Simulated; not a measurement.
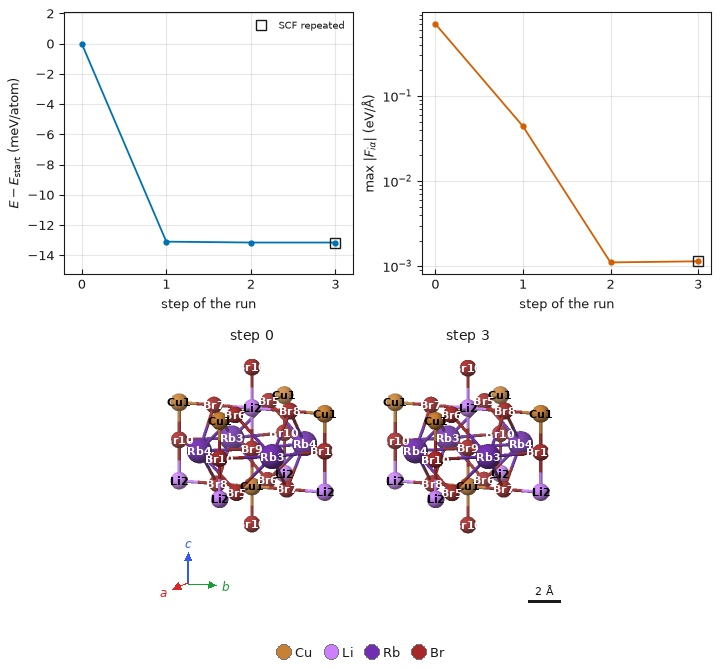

First and last geometry of a relaxation of crystalline Rb₂LiCuBr₆ (a generated structure, set up in Fm-3m), with the history of the run. Style: ball-and-stick. Shown: the atoms within 5.8 Å of the atom that moves most (axes of the conventional cell (4 times the calculation's cell)), slightly off an axis. Lengths and directions refer to the drawn axes.

The start is a swapped structure (double).

Theory: DFT, PAW plane waves, PBEsol+U.

Input file:
```yaml
crystal:
  lattice:
    - [0.0, 5.02620987, 5.02620987]
    - [5.02620987, 0.0, 5.02620987]
    - [5.02620987, 5.02620987, 0.0]
  atoms:
    - { symbol: Cu, position: [0.0, 0.0, 0.0], spin: 2.0 }
    - { symbol: Li, position: [0.5, 0.5, 0.5] }
    - { symbol: Rb, position: [0.25, 0.25, 0.25] }
    - { symbol: Rb, position: [0.75, 0.75, 0.75] }
    - { symbol: Br, position: [0.760633764, 0.239366236, 0.239366236] }
    - { symbol: Br, position: [0.239366236, 0.760633764, 0.760633764] }
    - { symbol: Br, position: [0.239366236, 0.760633764, 0.239366236] }
    - { symbol: Br, position: [0.760633764, 0.239366236, 0.760633764] }
    - { symbol: Br, position: [0.239366236, 0.239366236, 0.760633764] }
    - { symbol: Br, position: [0.760633764, 0.760633764, 0.239366236] }
kpoints:
  mp_grid: { grid: [4, 4, 4], shift: [0, 0, 0] }
magnetization:
  spin_polarized: true
scf:
  occupations: { method: fermi_dirac, width: 0.0204 }
  lower_state_search: "off"
hamiltonian:
  pseudopotentials: { kind: paw }
  xc: pbesol
  hubbard:
    projectors: all-electron-ortho-atomic
    sites: [{ species: Cu, l: d, u_eff: 3.18 }]
basis:
  ecutwfc: 420
  fft_grid_basis: typed
relax:
  max_steps: 80
output:
  forces: true
  stress: true
  eigenvalues: true
  bader: true
  populations: true
  elf: true
  write_potential: true
  volumetric_format: npy
  dos:
    e_range: [-12, 8]
    de: 0.05
    projected: { site_lists: { Br: [Br], Cu: [Cu], Li: [Li], Rb: [Rb] } }
checkpoint:
  read: saved_state
```

Command:
```bash
dft run input.yaml --threads 2 --pin off --max-ram 4096MiB --backend cpu --events-out ev --progress --plain --runs-dir out
```

**Read the history and describe the run.**

It converged. The largest moves, 0.064 Å, are those of Br5, Br6, Br7, Br8, Br9 and Br10. Br9 goes along +c. Cu and Li and Rb stay in place. The cell stays as it was. Among the contacts that change: Li2–Br10 2.620 → 2.556 Å, Cu1–Br10 2.406 → 2.470 Å. Among the angles between lasting bonds that change: Rb3–Br10–Rb3 176.6° → 178.6°. The space group stays Fm-3m (No. 225). Over 2 accepted moves (3 points after the start) the energy falls by 13.1 meV per atom. Largest force component: 0.71 eV/Å at the start, 0.0011 eV/Å at the end. 1 step only repeated the SCF at the same geometry. The program noted that the starting moments weren't kept.

Cost: the run behind this (10 atoms in its input) took 55 s on 2 threads of AMD EPYC 9R14 (Zen 4), with a peak memory of 0.8 GiB. The host was shared, and the program was a development build.
